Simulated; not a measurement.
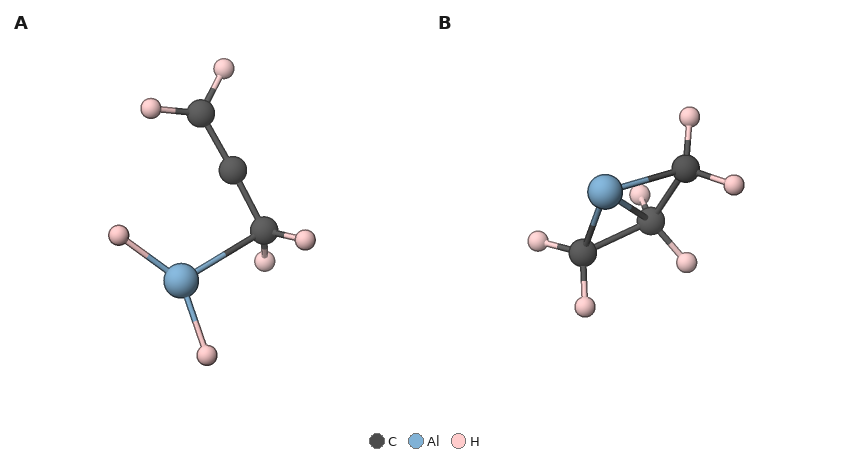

2 stationary structures of one formula. State: charge +1, singlet. Geometries: PBE0-D4/def2-TZVP. Electronic energies: ωB97M-V/def2-TZVPP, without zero-point energy. No frequency run is at hand to confirm each as a minimum. Each is one conformer, not always the lowest.

Which structure is the most stable?

Answer. B is lowest; A lies 0.920 eV above it.

Cost: of two timed runs behind this (wB97M-V/def2-TZVPP; inputs of 10 atoms), the shorter took 9.5 s of wall time and the longer 11 s, on 2 threads of Arm Neoverse V2. The hosts were shared, and the program was a development build.
